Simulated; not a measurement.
# Hf3Fe: one candidate structure, part 2 of 3

Aim: relax Hf3Fe from this start, A15 type (Pm-3n, No. 223), and see where it ends.

DFT PBE, scalar-relativistic, plane waves, PAW. Earlier steps stand in the parts before.

## (3) A loose first relaxation

Contents of input.yaml:

```yaml
crystal:
  lattice:
    - [5.2441429336, 0.0, 0.0]
    - [0.0, 5.2441429336, 0.0]
    - [0.0, 0.0, 5.2441429336]
  atoms:
    - { symbol: Hf, position: [0.0, 0.5, 0.25] }
    - { symbol: Hf, position: [0.0, 0.5, 0.75] }
    - { symbol: Hf, position: [0.25, 0.0, 0.5] }
    - { symbol: Hf, position: [0.75, 0.0, 0.5] }
    - { symbol: Hf, position: [0.5, 0.75, 0.0] }
    - { symbol: Hf, position: [0.5, 0.25, 0.0] }
    - { symbol: Fe, position: [0.0, 0.0, 0.0], spin: 1.68 }
    - { symbol: Fe, position: [0.5, 0.5, 0.5], spin: 1.68 }
basis:
  ecutwfc: 420
kpoints:
  mp_grid: { grid: [4, 4, 4] }
hamiltonian:
  xc: pbe
scf:
  occupations: { method: gaussian, width: 0.1 }
  lower_state_search: "off"
output:
  forces: true
  stress: true
  eigenvalues: true
  populations: true
magnetization:
  spin_polarized: true
relax:
  adjacent_minimum: "off"
  f_tol: 0.04
  max_steps: 70
  cell: { stress_tol: 0.4 }
```

Launch:

```console
$ dft run input.yaml --threads 1 --pin off --max-ram 2560MiB --backend cpu --events-out ev --progress --plain --runs-dir out
```

Log:

```text
Warning: RAYON_NUM_THREADS=1 ignored (pool sized by the plan → 1); use --threads N
Engine: dft, x86_64-unknown-linux-gnu
Pseudopotentials: kind: paw
Pseudopotential: Hf, paw, valence charge 26, recommended cutoff 420 eV (normal), Hf.paw
Pseudopotential: Fe, paw, valence charge 16, recommended cutoff 420 eV (normal), Fe.paw
Functional definition: PBE
  parameter kappa = 0.804
  parameter beta = 0.06672455060314922
  exchange = pbe_x(kappa = kappa, mu = beta*pi^2/3)
  correlation = pbe_c(beta = beta)
Crystal: 8 atoms, lattice volume = 144.219 Å³
Basis set: ecut = 420 eV, 2801 PW (Γ), exchange–correlation on 72×72×72 points (8 copies of the dense FFT grid, shifted against one another)
Bands: 115, of which v1, the nominal top of the filled ones, is band 94 counted from 1 (93 counted from 0)
Symmetry: 48 space group operations
Space group: Pm-3n (ITA 223), of the structure as read, at distance tolerance 5.2e-5 Å
Magnetic group: BNS 223.104 (UNI 1606), of the structure as read, at distance tolerance 5.2e-5 Å
k-points: 10 of 64
Non-local potential: Hf, projectors of the file, l = 0: 3, l = 1: 2, l = 2: 2, l = 3: 3
Non-local potential: Fe, projectors of the file, l = 0: 3, l = 1: 2, l = 2: 3, l = 3: 1
PAW form: soft (Blöchl's): semilocal exchange-correlation on the pseudo side does not see the compensation charge
PAW one-centre angular grid: Hf, 590 points (default); XC on 64 Gauss nodes
PAW one-centre angular grid: Fe, 590 points (default); XC on 64 Gauss nodes
Initial density: superposition of atomic densities (chi_scale 0.1, normalization cell, long waves kept (reshape's long-wave potential 0.00 eV rms))
Starting moments: Σ|m| = 3.36 μB on 2 of 8 sites
Initial wavefunctions: pseudopotential atomic-orbital guess
Functional: x = pbe(κ = 0.804, μ = 0.2195149727645171), c = pbe(β = 0.06672455060314922)
SCF iter   1: F=—  HF=-103292.287123 eV  |F-HF|=—  |Δ(HF+E_count)|=         —  Δρ=1.24e-1 (↑1.22e-1 ↓1.24e-1)  dr2=9.68e1  dr2_m=5.71e-2  M=3.431 μB ∫|m|=4.179 μB  β_m=1.00  ethr=3.10e-3  ⟨swp⟩=4.9  Hψ=6810  notcnv=0  defer=16
preconditioner: auto → Kerker (q_TF=auto, 2.852 Å⁻¹)  [metal: Δε(μ)=0.015 eV  Ē_g=16.237 eV  σ=0.100 eV  W_gap=0.08  n_scr=56 (ndim 8)  ℏωp=39.1 eV  f_vac=0.000  D(μ)=9.56/eV (n_scr^D=92)]
spin=Collinear: Kerker preconditioning applied to the charge; magnetization (m = ρ↑ − ρ↓) channel mixes plain (no charge-response kernel on spin).
SCF iter   2: F=—  HF=-103298.733438 eV  |F-HF|=—  |Δ(HF+E_count)|=    6.45e0  Δρ=2.20e-1 (↑1.07e-1 ↓2.20e-1)  dr2=1.56e2  dr2_m=4.46e0  M=0.543 μB ∫|m|=0.912 μB  β_m=0.30  ethr=3.10e-3  ⟨swp⟩=3.9  Hψ=5290  notcnv=0  defer=248
SCF iter   3: F=—  HF=-103287.977007 eV  |F-HF|=—  |Δ(HF+E_count)|=    1.08e1  Δρ=1.27e-2 (↑1.20e-2 ↓1.27e-2)  dr2=1.17e0  dr2_m=9.52e-3  M=2.089 μB ∫|m|=2.962 μB  β_m=0.30  ethr=3.10e-3  ⟨swp⟩=3.5  Hψ=4859  notcnv=0  defer=211
SCF iter   4: F=—  HF=-103287.821905 eV  |F-HF|=—  |Δ(HF+E_count)|=   1.55e-1  Δρ=1.09e-2 (↑8.33e-3 ↓1.09e-2)  dr2=4.30e-1  dr2_m=1.17e-2  M=2.099 μB ∫|m|=3.144 μB  β_m=1.00  ethr=6.23e-4  ⟨swp⟩=2.2  Hψ=2891  notcnv=0  defer=235
SCF iter   5: F=—  HF=-103287.754358 eV  |F-HF|=—  |Δ(HF+E_count)|=   6.75e-2  Δρ=8.48e-3 (↑8.48e-3 ↓8.41e-3)  dr2=4.42e-1  dr2_m=1.23e-3  M=1.944 μB ∫|m|=3.210 μB  β_m=0.30  ethr=2.29e-4  ⟨swp⟩=2.2  Hψ=4146  notcnv=0  defer=234
SCF iter   6: F=—  HF=-103287.735669 eV  |F-HF|=—  |Δ(HF+E_count)|=   1.87e-2  Δρ=4.45e-3 (↑4.45e-3 ↓2.08e-3)  dr2=5.61e-2  dr2_m=2.53e-3  M=1.966 μB ∫|m|=3.281 μB  β_m=1.00  ethr=2.29e-4  ⟨swp⟩=1.3  Hψ=2150  notcnv=0  defer=234
SCF iter   7: F=—  HF=-103287.732316 eV  |F-HF|=—  |Δ(HF+E_count)|=   3.35e-3  Δρ=5.03e-3 (↑8.12e-4 ↓5.03e-3)  dr2=6.21e-2  dr2_m=6.35e-3  M=1.988 μB ∫|m|=3.420 μB  β_m=1.00  ethr=2.99e-5  ⟨swp⟩=2.0  Hψ=2638  notcnv=0  defer=234
SCF iter   8: F=—  HF=-103287.731830 eV  |F-HF|=—  |Δ(HF+E_count)|=   4.86e-4  Δρ=3.74e-3 (↑1.52e-3 ↓3.74e-3)  dr2=5.10e-2  dr2_m=1.68e-3  M=1.999 μB ∫|m|=3.498 μB  β_m=1.00  ethr=2.99e-5  ⟨swp⟩=1.2  Hψ=2369  notcnv=0  defer=234
SCF iter   9: F=—  HF=-103287.743998 eV  |F-HF|=—  |Δ(HF+E_count)|=   1.22e-2  Δρ=8.82e-3 (↑5.91e-3 ↓8.82e-3)  dr2=3.88e-1  dr2_m=2.96e-3  M=1.936 μB ∫|m|=3.431 μB  β_m=0.30  ethr=2.71e-5  ⟨swp⟩=2.0  Hψ=2525  notcnv=0  defer=234
SCF iter  10: F=—  HF=-103287.733224 eV  |F-HF|=—  |Δ(HF+E_count)|=   1.08e-2  Δρ=8.45e-4 (↑7.11e-4 ↓8.45e-4)  dr2=4.74e-5  dr2_m=7.95e-4  M=1.992 μB ∫|m|=3.519 μB  β_m=1.00  ethr=2.71e-5  ⟨swp⟩=1.6  Hψ=2623  notcnv=0  defer=234
SCF iter  11: F=—  HF=-103287.733920 eV  |F-HF|=—  |Δ(HF+E_count)|=   6.96e-4  Δρ=6.93e-4 (↑6.93e-4 ↓4.79e-4)  dr2=6.31e-5  dr2_m=4.49e-4  M=2.003 μB ∫|m|=3.554 μB  β_m=1.00  ethr=2.52e-8  ⟨swp⟩=3.0  Hψ=4736  notcnv=0  defer=234
SCF iter  12: F=—  HF=-103287.734738 eV  |F-HF|=—  |Δ(HF+E_count)|=   8.18e-4  Δρ=7.47e-4 (↑7.47e-4 ↓3.10e-4)  dr2=2.96e-4  dr2_m=3.64e-4  M=2.013 μB ∫|m|=3.585 μB  β_m=1.00  ethr=2.52e-8  ⟨swp⟩=2.0  Hψ=4054  notcnv=0  defer=234
SCF iter  13: F=—  HF=-103287.735467 eV  |F-HF|=—  |Δ(HF+E_count)|=   7.29e-4  Δρ=9.96e-4 (↑3.31e-4 ↓9.96e-4)  dr2=1.03e-3  dr2_m=5.69e-4  M=2.028 μB ∫|m|=3.621 μB  β_m=1.00  ethr=2.52e-8  ⟨swp⟩=2.0  Hψ=3235  notcnv=0  defer=234
SCF iter  14: F=—  HF=-103287.735868 eV  |F-HF|=—  |Δ(HF+E_count)|=   4.01e-4  Δρ=4.77e-4 (↑4.77e-4 ↓4.62e-4)  dr2=2.72e-5  dr2_m=2.85e-4  M=2.036 μB ∫|m|=3.648 μB  β_m=1.00  ethr=2.52e-8  ⟨swp⟩=2.1  Hψ=3248  notcnv=0  defer=234
SCF iter  15: F=—  HF=-103287.736515 eV  |F-HF|=—  |Δ(HF+E_count)|=   6.47e-4  Δρ=1.12e-3 (↑1.61e-4 ↓1.12e-3)  dr2=2.30e-3  dr2_m=4.86e-4  M=2.050 μB ∫|m|=3.682 μB  β_m=1.00  ethr=1.44e-8  ⟨swp⟩=2.4  Hψ=3943  notcnv=0  defer=234
SCF iter  16: F=—  HF=-103287.736966 eV  |F-HF|=—  |Δ(HF+E_count)|=   4.51e-4  Δρ=1.25e-3 (↑1.78e-4 ↓1.25e-3)  dr2=4.13e-3  dr2_m=4.27e-4  M=2.062 μB ∫|m|=3.714 μB  β_m=1.00  ethr=1.44e-8  ⟨swp⟩=2.1  Hψ=4076  notcnv=0  defer=234
SCF iter  17: F=—  HF=-103287.737445 eV  |F-HF|=—  |Δ(HF+E_count)|=   4.79e-4  Δρ=1.45e-3 (↑3.55e-4 ↓1.45e-3)  dr2=6.82e-3  dr2_m=4.25e-4  M=2.074 μB ∫|m|=3.746 μB  β_m=1.00  ethr=1.44e-8  ⟨swp⟩=2.0  Hψ=3222  notcnv=0  defer=234
SCF iter  18: F=—  HF=-103287.737712 eV  |F-HF|=—  |Δ(HF+E_count)|=   2.67e-4  Δρ=1.24e-3 (↑3.28e-4 ↓1.24e-3)  dr2=5.30e-3  dr2_m=3.00e-4  M=2.084 μB ∫|m|=3.774 μB  β_m=0.30  ethr=1.44e-8  ⟨swp⟩=2.1  Hψ=3283  notcnv=0  defer=234
Mixer restart at iter 18: flushing history
spin-set hold released at iteration 18 (site moments' squared step at or under half its running peak, from the soft ceiling on): the magnetisation degrees of freedom join the quasi-Newton model from the next iteration; the mixer history was flushed
SCF iter  19: F=—  HF=-103287.738695 eV  |F-HF|=—  |Δ(HF+E_count)|=   9.83e-4  Δρ=1.79e-3 (↑1.79e-3 ↓1.31e-3)  dr2=1.31e-2  dr2_m=8.31e-5  M=2.075 μB ∫|m|=3.767 μB  β_m=0.26  ethr=1.44e-8  ⟨swp⟩=3.0  Hψ=4485  notcnv=0  defer=234
SCF iter  20: F=—  HF=-103287.738442 eV  |F-HF|=—  |Δ(HF+E_count)|=   2.53e-4  Δρ=1.54e-3 (↑1.57e-4 ↓1.54e-3)  dr2=5.39e-3  dr2_m=7.31e-4  M=2.094 μB ∫|m|=3.797 μB  β_m=0.02  ethr=1.44e-8  ⟨swp⟩=3.1  Hψ=4550  notcnv=0  defer=234
SCF iter  21: F=—  HF=-103287.738387 eV  |F-HF|=—  |Δ(HF+E_count)|=   5.45e-5  Δρ=9.32e-4 (↑4.23e-4 ↓9.32e-4)  dr2=1.00e-3  dr2_m=5.78e-4  M=2.093 μB ∫|m|=3.798 μB  β_m=0.01  ethr=1.44e-8  ⟨swp⟩=2.1  Hψ=3942  notcnv=0  defer=234
SCF iter  22: F=—  HF=-103287.738479 eV  |F-HF|=—  |Δ(HF+E_count)|=   9.13e-5  Δρ=6.67e-4 (↑6.67e-4 ↓5.67e-4)  dr2=1.40e-4  dr2_m=4.83e-4  M=2.095 μB ∫|m|=3.803 μB  β_m=0.01  ethr=1.44e-8  ⟨swp⟩=2.1  Hψ=3901  notcnv=0  defer=234
SCF iter  23: F=—  HF=-103287.738839 eV  |F-HF|=—  |Δ(HF+E_count)|=   3.60e-4  Δρ=6.43e-4 (↑5.78e-4 ↓6.43e-4)  dr2=1.78e-4  dr2_m=4.76e-4  M=2.106 μB ∫|m|=3.829 μB  β_m=0.03  ethr=1.44e-8  ⟨swp⟩=2.9  Hψ=4087  notcnv=0  defer=234
SCF iter  24: F=—  HF=-103287.739789 eV  |F-HF|=—  |Δ(HF+E_count)|=   9.50e-4  Δρ=1.03e-3 (↑1.21e-4 ↓1.03e-3)  dr2=1.74e-3  dr2_m=4.22e-4  M=2.153 μB ∫|m|=3.949 μB  β_m=0.04  ethr=1.44e-8  ⟨swp⟩=3.1  Hψ=4523  notcnv=0  defer=234
SCF iter  25: F=—  HF=-103287.740435 eV  |F-HF|=—  |Δ(HF+E_count)|=   6.46e-4  Δρ=1.95e-4 (↑1.68e-4 ↓1.95e-4)  dr2=1.22e-4  dr2_m=1.87e-5  M=2.234 μB ∫|m|=4.164 μB  β_m=0.52  ethr=1.44e-8  ⟨swp⟩=3.1  Hψ=4545  notcnv=0  defer=234
SCF iter  26: F=—  HF=-103287.740486 eV  |F-HF|=—  |Δ(HF+E_count)|=   5.12e-5  Δρ=4.96e-4 (↑2.52e-4 ↓4.96e-4)  dr2=8.89e-4  dr2_m=2.76e-5  M=2.230 μB ∫|m|=4.159 μB  β_m=0.72  ethr=1.44e-8  ⟨swp⟩=2.1  Hψ=4053  notcnv=0  defer=234  recentre
SCF iter  27: F=—  HF=-103287.740483 eV  |F-HF|=—  |Δ(HF+E_count)|=   3.00e-6  Δρ=9.71e-5 (↑3.66e-5 ↓9.71e-5)  dr2=2.07e-5  dr2_m=2.71e-6  M=2.229 μB ∫|m|=4.182 μB  β_m=0.86  ethr=1.44e-8  ⟨swp⟩=2.6  Hψ=4131  notcnv=0  defer=234
SCF iter  28: F=—  HF=-103287.740491 eV  |F-HF|=—  |Δ(HF+E_count)|=   8.06e-6  Δρ=7.96e-5 (↑6.54e-5 ↓7.96e-5)  dr2=3.11e-5  dr2_m=4.95e-7  M=2.225 μB ∫|m|=4.176 μB  β_m=0.86  ethr=1.10e-8  ⟨swp⟩=2.0  Hψ=2458  notcnv=0  defer=234
SCF iter  29: F=—  HF=-103287.740492 eV  |F-HF|=—  |Δ(HF+E_count)|=   8.44e-7  Δρ=1.23e-5 (↑1.23e-5 ↓1.06e-5)  dr2=2.91e-7  dr2_m=1.04e-7  M=2.226 μB ∫|m|=4.187 μB  β_m=0.93  ethr=1.10e-8  ⟨swp⟩=2.0  Hψ=2469  notcnv=0  defer=234
SCF iter  30: F=—  HF=-103287.740492 eV  |F-HF|=—  |Δ(HF+E_count)|=   2.93e-7  Δρ=1.36e-5 (↑1.36e-5 ↓1.33e-5)  dr2=1.13e-6  dr2_m=5.12e-9  M=2.225 μB ∫|m|=4.186 μB  β_m=0.93  ethr=1.55e-10  ⟨swp⟩=2.4  Hψ=4035  notcnv=0  defer=234
SCF iter  31: F=-103287.740492 eV  HF=-103287.740492 eV  |F-HF|=3.25e-9  |Δ(HF+E_count)|=   7.55e-9  Δρ=1.29e-6 (↑1.29e-6 ↓6.26e-7)  dr2=4.09e-9  dr2_m=5.10e-10  M=2.225 μB ∫|m|=4.185 μB  ethr=5.32e-11  ⟨swp⟩=10.8  Hψ=10277  notcnv=0
SCF 1 converged in 31 iterations: F = -103287.740492 eV  dr2 = 4.09e-9
relax step   1: F+E_penalty+E_count = -103287.74049203 eV  Δ(F+E_penalty+E_count) = +0.000e0 eV  max|allowed force component| = 6.794e-18 eV/Å  Δτ_max = 0.0000 Å  P = +7.797 GPa  Ω = 144.219 Å³  (31 SCF iters, dr2 threshold 1.00e-7 eV, accepted)
[... 30 lines left out ...]
relax step   2: F+E_penalty+E_count = -103287.71641785 eV  Δ(F+E_penalty+E_count) = +2.407e-2 eV  max|allowed force component| = 1.778e-17 eV/Å  Δτ_max = 0.0000 Å  P = -6.727 GPa  Ω = 166.356 Å³  energy of the carried Pulay correction = -8.602e-3 eV  (21 SCF iters, dr2 threshold 8.00e-7 eV, rejected (line search))
[... 25 lines left out ...]
relax step   3: F+E_penalty+E_count = -103287.97529115 eV  Δ(F+E_penalty+E_count) = -2.348e-1 eV  max|allowed force component| = 1.305e-17 eV/Å  Δτ_max = 0.0000 Å  P = -0.123 GPa  Ω = 154.784 Å³  energy of the carried Pulay correction = -4.264e-3 eV  (18 SCF iters, accepted)
[... 14 lines left out ...]
relax step   4: F+E_penalty+E_count = -103287.97991686 eV  Δ(F+E_penalty+E_count) = -4.626e-3 eV  max|allowed force component| = 1.247e-17 eV/Å  Δτ_max = 0.0000 Å  P = -0.106 GPa  Ω = 154.784 Å³  stress off target by 1.06e-1 GPa  SCF on the basis re-selected at this cell (its energy is not comparable with the rows above)  (9 SCF iters)
basis re-selected at this cell: Δ(F+E_penalty+E_count) = -4.626e-3 eV, ΔP = +0.017 GPa vs the last step (what re-selecting the basis moved, of the pressure what is left beyond the Pulay correction that the steps carried, after the strain that the cell walked since its last selection, with what the two solves' SCF thresholds leave and, on support functions, any second-order correction that the steps lacked; it is no measure of the basis error at this ecutwfc). This SCF's stress stands 1.06e-1 GPa from its target on what of the cell is left free (relax.cell.stress_tol is 4.00e-1 GPa) and its largest allowed force component is 1.25e-17 eV/Å (relax.f_tol is 4.00e-2 eV/Å): within both
SCF converged after 9 iterations
Magnetization: 2.3461 μB (95.1731 up, 92.8269 down)
Absolute magnetization: 5.9464 μB (∫|ρ↑−ρ↓|, with the PAW one-centre terms)
Spin contamination: 1.3262 ħ² per cell (⟨S²⟩ above its minimum at these occupations)
Per-site moments (μB) at R_I (Å): [(-0.12251570166099125, 1.1073960015594186), (-0.12251570166099116, 1.1073960015594186), (-0.122515701660991, 1.1073960015594186), (-0.12251570166099099, 1.1073960015594186), (-0.12251570166099096, 1.1073960015594186), (-0.1225157016609909, 1.1073960015594186), (2.037374898119883, 1.2381063687491614), (2.037374898119885, 1.2381063687491614)]
Free energy (F): -103287.979917 eV
Harris-Foulkes:  -103287.979917 eV  (|F-HF|=6.40e-10)
Internal energy: -103287.928542 eV  (E = F + TS)
E sigma→0 (E₀):  -103287.954229 eV
Entropy (-TS):   -0.051375 eV (-6.422 meV/atom)
Fermi energy:    19.461764 eV
--- Per-component energies (eV) ---
  E_band       = -144.355971
  E_kinetic    = 3253.562441
  E_local      = -34482.097233  (includes V_loc(G=0)·N_el)
  E_nonlocal   = -7027.677308
  E_hartree    = 16044.054584
  E_xc         = -2038.581723
  E_vxc        = -1903.661436  (∫ρ·V_xc dr)
  E_paw        = -44301.938001  (= ΣΔE_a)
  E_vpaw       = 7927.407258  (= ΣTr[D̂ρ^β])
  E_aug_tail   = 0.001860  (compensation charges beyond the density's cutoff)
  E_ewald      = -34735.253163
  E_smearing   = -0.051375  (= −TS)
  E_closure    = -0.000000  (closes the sum)
  Σ components = -103287.979917   (vs F -103287.979917, Δ=0.00e0)
--- Forces (eV/Å), atoms counted from 1 ---
  atom   1  Hf    -0.00000000     0.00000000     0.00000000
  atom   2  Hf     0.00000000    -0.00000000    -0.00000000
  atom   3  Hf    -0.00000000     0.00000000     0.00000000
  atom   4  Hf     0.00000000    -0.00000000    -0.00000000
  atom   5  Hf     0.00000000    -0.00000000     0.00000000
  atom   6  Hf     0.00000000    -0.00000000    -0.00000000
  atom   7  Fe    -0.00000000    -0.00000000     0.00000000
  atom   8  Fe     0.00000000    -0.00000000     0.00000000
  max |Σ_I F_I| component: 7.23e-18 eV/Å
--- Stress (GPa, compression-positive) ---
       -0.105730      -0.000000      -0.000000
       -0.000000      -0.105730      -0.000000
       -0.000000      -0.000000      -0.105730
  P = ⅓ Tr σ = -0.1057 GPa (-1.057 kbar)
--- Band table (eV; the first three rows and the last of 20) ---
  k-point 0 ↑: bands = ["-68.2751", "-68.2751", "-41.8245", "-41.7875", "-41.7875", "-41.6468", "-41.6468", "-41.6468", "-34.3070", "-34.3070", "-34.3070", "-34.3069", "-34.3069", "-34.3069", "-11.4614", "-11.4614", "-11.3068", "-10.6674", "-10.6674", "-10.6674", "-10.3085", "-10.3085", "-10.3085", "-10.2930", "-10.2930", "-10.2930", "-10.2002", "-10.2002", "-10.2002", "-9.6418", "-9.6418", "-9.6418", "8.1706", "8.1706", "8.1851", "8.2018", "8.2018", "8.2018", "8.2085", "8.2085", "8.2085", "8.2376", "8.2535", "8.2535", "8.2535", "8.2738", "8.2738", "8.2812", "8.2812", "8.2812", "8.2823", "8.2823", "8.2823", "8.2884", "8.2884", "8.2884", "8.2926", "8.2926", "8.3064", "8.3064", "8.3064", "8.3074", "8.3074", "8.3074", "8.3082", "8.3191", "8.3191", "8.3191", "8.3251", "8.3251", "8.3251", "8.3395", "8.3395", "8.3395", "12.5037", "16.1583", "16.1583", "16.4685", "17.3588", "17.3588", "17.3588", "17.4654", "17.4654", "17.4654", "17.6314", "17.6314", "17.8115", "17.8115", "17.8115", "18.4694", "18.5539", "18.5539", "18.5539", "18.7574", "18.7574", "18.8357", "18.8357", "18.8357", "19.5997", "20.8401", "20.8401", "21.0310", "21.0310", "21.0310", "24.1535", "24.1535", "24.1535", "25.3046", "25.3046", "25.3807", "25.3807", "25.7920", "25.7920", "25.7920", "25.8258"]
[... 3 lines left out ...]
--- Relaxed structure (3 steps of the walk, 2 accepted, 1 SCFs on fresh bases) ---
  F+E_penalty+E_count = -103287.97991686 eV   max|allowed force component| = 1.247e-17 eV/Å   (the final SCF, on the basis selected at the relaxed cell)
  cell:  # Å, volume = 154.7843 Å³
    - [5.369192734833545, 2.5679065925163143e-34, -2.311115933264683e-33]
    - [1.0271626370065257e-33, 5.369192734833545, 0.0]
    - [-2.311115933264683e-33, 0.0, 5.369192734833545]
  atoms:
    - { symbol: Hf, position: [-7.095213648664873e-36, 0.49999999999999994, 0.24999999999999997] }
    - { symbol: Hf, position: [-7.095213648664851e-36, 0.49999999999999994, 0.75] }
    - { symbol: Hf, position: [0.24999999999999997, -1.2427084393912604e-35, 0.49999999999999994] }
    - { symbol: Hf, position: [0.75, 8.996037524212816e-36, 0.49999999999999994] }
    - { symbol: Hf, position: [0.49999999999999994, 0.75, -2.9199762993873635e-36] }
    - { symbol: Hf, position: [0.49999999999999994, 0.24999999999999997, -1.3897533052355651e-36] }
    - { symbol: Fe, position: [5.080818535269703e-37, -1.7932300712716758e-38, 1.404696889162801e-37] }
    - { symbol: Fe, position: [0.49999999999999994, 0.49999999999999994, 0.49999999999999994] }
--- Löwdin populations: 8 sites ---
  site symbol       q [e]    m [muB]
     0     Hf     25.9957    -0.2765
     1     Hf     25.9957    -0.2765
     2     Hf     25.9957    -0.2765
     3     Hf     25.9957    -0.2765
     4     Hf     25.9957    -0.2765
     5     Hf     25.9957    -0.2765
     6     Fe     15.5911     2.0817
     7     Fe     15.5911     2.0817
  spilling = 0.004487 (of n_electrons = 188.000000)
```

It took 1.7 min on 1 thread of Intel Xeon 6975P-C (Granite Rapids), shared host; peak memory 0.72 GiB.

Relaxation path:

```
step  E - E(step 1) (eV/cell)  largest force component (eV/Å)  pressure (GPa)  volume (Å³)
   1                   0.0000                          0.0000            7.80       144.22
   2                   0.0241                          0.0000           -6.73       166.36
   3                  -0.2348                          0.0000           -0.12       154.78
   4                  -0.2394                          0.0000           -0.11       154.78
```

Step 1 is the start. Step 4 repeats the geometry before it on a plane-wave basis chosen anew for that cell, so its energy need not be comparable with the rows above. Step 2 was tried and not accepted.

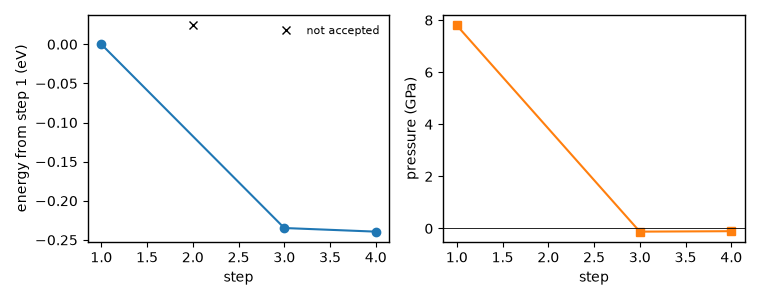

Energy and pressure along the relaxation.

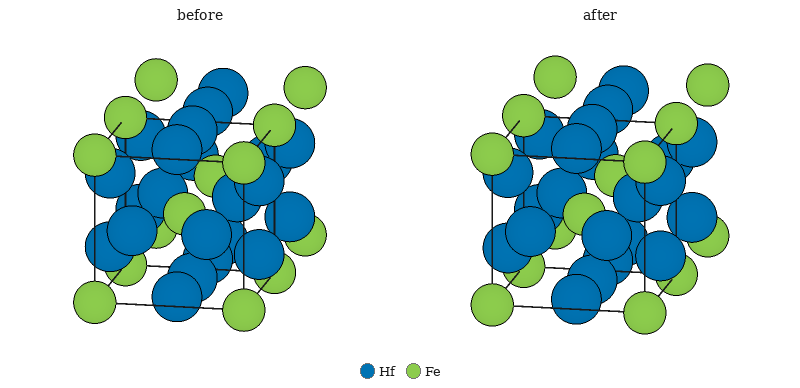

Before and after, at one scale.

|  | before | after | change |
| --- | --- | --- | --- |
| a (Å) | 5.244 | 5.369 | +2.4 % |
| b (Å) | 5.244 | 5.369 | +2.4 % |
| c (Å) | 5.244 | 5.369 | +2.4 % |
| volume (Å³/atom) | 18.03 | 19.35 | +7.3 % |
| shortest distance (Å) | 2.622 | 2.685 | +2.4 % |
| space group (0.01 Å) | Pm-3n | Pm-3n | same |

Forces and stress were held to the start's 48 operations: a distortion of lower symmetry was not tested.

Per atom:

```
atom  moment in the atom's sphere (μB)  Löwdin electrons
 Hf1                             -0.12             26.00
 Hf2                             -0.12             26.00
 Hf3                             -0.12             26.00
 Hf4                             -0.12             26.00
 Hf5                             -0.12             26.00
 Hf6                             -0.12             26.00
 Fe7                              2.04             15.59
 Fe8                              2.04             15.59
```

The Löwdin counts miss 0.84 of the 188 electrons, which the atomic orbitals do not span, so they are no charges.

[end of part 2 of 3]
